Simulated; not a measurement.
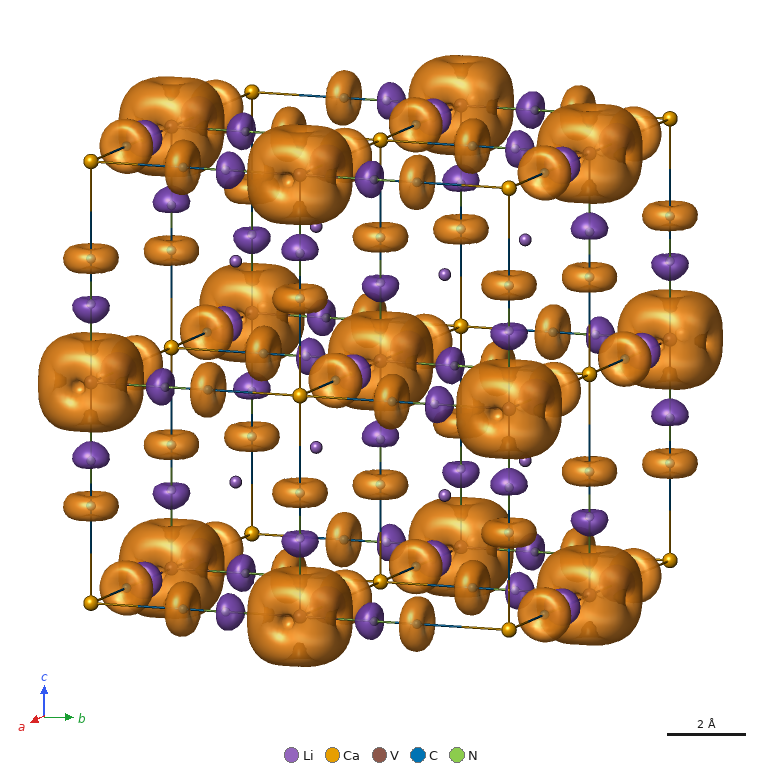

Figure. Li2CaVC6N6. Isosurfaces of the spin density (up minus down) at +0.03 (orange) and −0.03 e/Å³ (purple), seen slightly off an axis. Sticks mark near contacts.

Space group Fm-3m; a structure generated by program, which may or may not match a known phase; spin-polarised.

Method: DFT PBE, scalar-relativistic, plane waves, PAW.

Core electrons are frozen (PAW), and the valence fields are smoothed inside the atomic spheres.

Question: Where is the spin, and how is it ordered?

Answer: The largest spin moments sit on V: +1.7 μB (×4) in one cell of 64 atoms: parallel main moments, as they must be, since the calculation's own cell holds one magnetic site. The cell of the calculation (16 atoms) carries 3.0 μB of net spin moment.

The PBE cell relaxation behind this (16 atoms in its input) took 2.4 min (wall time) on one thread of Intel Xeon Platinum 8223CL (Skylake/Cascade Lake), with a peak memory of 1 GiB. The host was shared, and the program was a development build.
